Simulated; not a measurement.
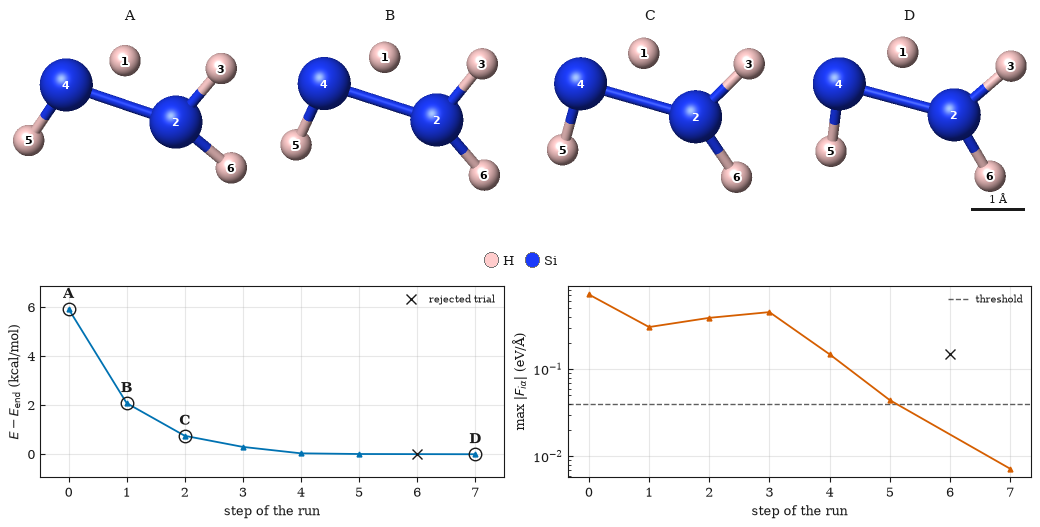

Frames of a constrained relaxation of Si$_{2}$H$_{4}$, marked on the history of the run. The picture is a ball-and-stick view, seen at a tilt.

The reaction that was planned forms H1–Si4 and breaks H1–Si2 (atoms numbered from 1 in input order).

The calculation used an electronic-structure code, RKS PBE0-D4/def2-SVP.

Input
```yaml
crystal:
  periodic: [false, false, false]
  atoms:
    - {symbol: H, position_ang: [-1.396800, 0.356700, 0.063500]}
    - {symbol: Si, position_ang: [0.423700, -0.673000, -0.051300]}
    - {symbol: H, position_ang: [0.163100, -1.475200, -1.255800]}
    - {symbol: Si, position_ang: [0.053900, 1.465700, -0.508400]}
    - {symbol: H, position_ang: [0.204800, 2.115300, 0.832000]}
    - {symbol: H, position_ang: [0.551400, -1.789600, 0.919900]}
basis:
  gaussian: {orbitals: def2-SVP}
hamiltonian: {xc: pbe0, dispersion: d4}
relax: {f_tol: 0.04, max_steps: 150, escape_saddle: false, constraints: [{distance: [0, 3]}, {distance: [0, 1]}]}
```

Launched with:
```bash
dft run in.yaml --threads 2 --pin off --events-out ev --progress --plain --max-ram 4352MiB
```

Question: Describe the path.

Answer: Over 6 accepted moves (7 points after the start) the energy falls by 5.93 kcal/mol. Largest force component left free by the constraints: 0.72 eV/Å at the start, 0.0072 eV/Å at the end. The line search rejected the trial step at point 6 of the run, counted from 0. The largest move after the best rigid fit is that of H5, 0.48 Å. By element the largest moves are H 0.48 Å, Si 0.16 Å. Near-neighbour distances that change, for instance: Si2–Si4 2.218 → 2.281 Å, Si4–H5 1.497 → 1.534 Å, Si2–H3 1.470 → 1.499 Å, Si2–H6 1.485 → 1.501 Å. Bond angles that change, for instance: Si4–Si2–H6 150.9° → 129.5°, Si2–Si4–H5 102.5° → 84.0°, H3–Si2–Si4 109.1° → 123.1°. The run took 5.5 s on 2 threads of Arm Neoverse V2, on a shared host. From step 0 to 1: H6 moves most (0.19 Å), energy −3.85 kcal/mol. From step 1 to 2: H5 moves most (0.17 Å), energy −1.33 kcal/mol. From step 2 to 7: H5 moves most (0.16 Å), energy −0.75 kcal/mol.

| step | E − E(0), kcal/mol | largest force component, eV/Å | note |
| --- | --- | --- | --- |
| 0 | 0.00 | 0.7176 |  |
| 1 | -3.85 | 0.3037 |  |
| 2 | -5.18 | 0.3873 |  |
| 3 | -5.63 | 0.4505 |  |
| 4 | -5.90 | 0.1480 |  |
| 5 | -5.92 | 0.0442 |  |
| 6 | -5.90 | 0.1477 | rejected |
| 7 | -5.93 | 0.0072 |  |
